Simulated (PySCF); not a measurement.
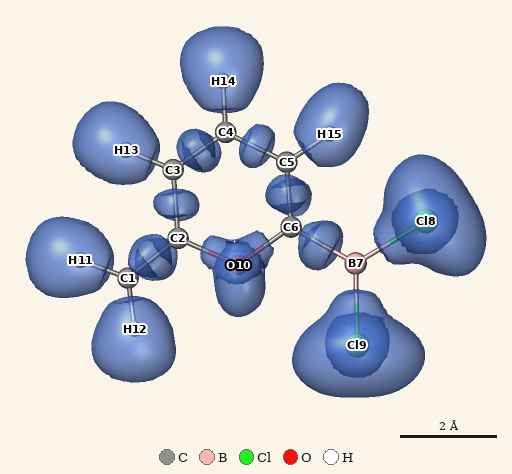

Figure. C$_{6}$H$_{5}$BCl$_{2}$O (SMILES C=C1C=CC=C(B(Cl)Cl)O1). Isosurface of the ELF at 0.75 (blue), seen across its widest extent. Only the valence region is drawn (cores and ρ < 0.01 e/Å³ removed).

Geometry: GFN2-xTB.

Level of theory: PySCF, PBE0/pcSseg-1, SCF density, gas phase, non-relativistic.

```xyz
15

C    -2.2211   -1.3766    0.0711
C    -1.2125   -0.4994    0.0335
C    -1.3882    0.9344    0.0117
C    -0.3253    1.7603   -0.0265
C     0.9879    1.1932   -0.0446
C     1.1487   -0.1575   -0.0236
B     2.5426   -0.8596   -0.0403
Cl    3.9748    0.0919   -0.0871
Cl    2.6645   -2.5673   -0.0122
O     0.0814   -0.9987    0.0152
H    -3.2403   -1.0434    0.0874
H    -2.0314   -2.4328    0.0859
H    -2.4024    1.2996    0.0265
H    -0.4371    2.8326   -0.0431
H     1.8540    1.8314   -0.0758
```

Question: Where are the electrons localised?

Answer: The ELF exceeds this value in one region between bonded B–C atoms (shared pairs), five regions between bonded C–C atoms (shared pairs), five regions around hydrogen nuclei, two regions on Cl in which the atom's valence shell and bonds are merged and one region on O in which the atom's valence shell and bonds are merged.

Values along some short contacts:
C–C (1.34 Å): the ELF peaks at about 0.95 between the atoms (a short, multiple covalent bond). C–O (1.36 Å): the ELF peaks at about 0.90 between the atoms, as expected for a shared but strongly polarised pair.

Timing: the PBE0/pcSseg-1 NMR shielding run behind this (15 atoms in its input) took 2.5 min of wall time on one thread of AMD EPYC, with a peak memory of 0.93 GiB. The host was shared with other jobs, which can slow a run.
